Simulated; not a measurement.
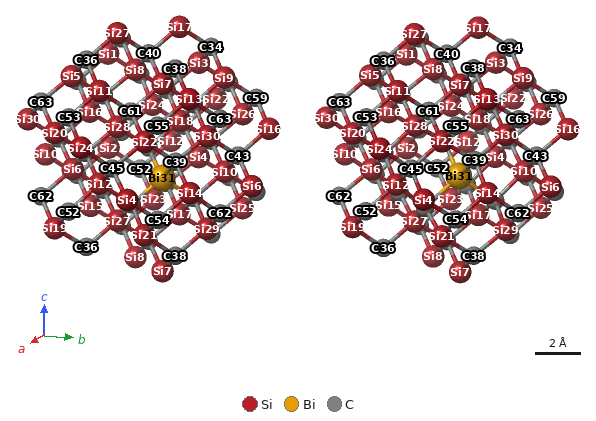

Two geometries of a defect cell of composition Si30BiC32 (cell charge −1), drawn at one scale. One is the start of a relaxation, the other its converged end. A ball-and-stick model of the atoms within 5.8 Å of the atom that moves most (axes of the cell of the calculation (origin shifted)), seen slightly off an axis.

These are results of an electronic-structure code, DFT, PBEsol, PAW, plane waves, not measurements. (plane-wave cutoff 420 eV; k-point mesh 1 × 1 × 1; mesh shifted by (0.25, 0.25, 0.25); collinear spin; atoms relaxed in a fixed cell; force threshold 0.03 eV/Å; at most 80 steps)

> Which of the two is the end point?

The right one is the relaxed one. The largest move is that of a C atom, 0.37 Å along [−2 −2 3]. By element the largest moves are C 0.37 Å, Bi 0.19 Å, Si 0.10 Å. The cell doesn't change. Among the contacts that change: Bi–C 1.836 → 2.146 Å, Bi–C 1.924 → 2.201 Å, Bi–C 1.899 → 2.147 Å, Bi–C 1.902 → 2.090 Å. Bond angles that change, for instance: C–Si–C 111.0° → 101.5°, Si–C–Bi 110.4° → 101.3°, Si–C–Si 109.0° → 117.8°. Over 5 geometry steps the energy falls by 5.534 eV per cell of the calculation. Largest force component: 6.4 eV/Å at the start, 0.023 eV/Å at the end.

Limits of the set-up: the cell is charged, on a uniform background, and energies carry no finite-size correction.

Time and hardware: the PBEsol relaxation behind this (63 atoms in its input) took 31 s on one NVIDIA H100 GPU, with 2 threads of AMD EPYC 7R13. Command: `dft run in.yaml --threads 2 --pin off --max-ram 30400MiB --runs-dir r --events-out ev --progress --plain --backend cuda --devices 0, --max-vram 18GiB`. The host was shared, and the program was a development build.
